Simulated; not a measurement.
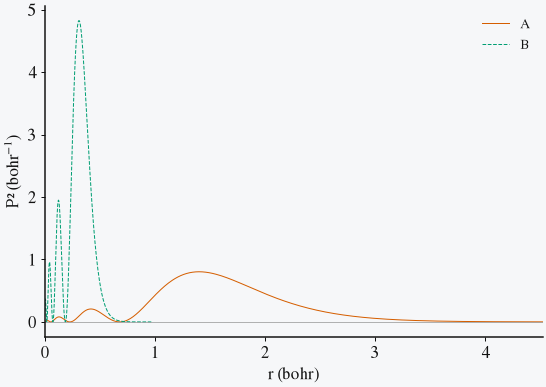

Two nuclei with the same 33 electrons, [Ar] 3d10 4s2 4p3 (high spin), were computed: Br²⁺; Pu⁶¹⁺. Level of theory: non-relativistic Kohn-Sham, LDA (Slater exchange, Perdew-Wang correlation), spin-polarised, spherical densities, point nucleus. Computed with the in-house radial solver.

The plot shows P² of the 4s down orbital in both runs.

Q: Assign A and B.

Answer: A is Br²⁺ (⟨r⟩ = 1.62 bohr, eigenvalue −39.4 eV); B is Pu⁶¹⁺ (⟨r⟩ = 0.313 bohr, eigenvalue −4057 eV). The larger nuclear charge pulls the orbital in.

Cost: of two timed runs behind this, the shorter took 0.15 s of wall time and the longer 0.16 s, on one thread (processor not recorded).
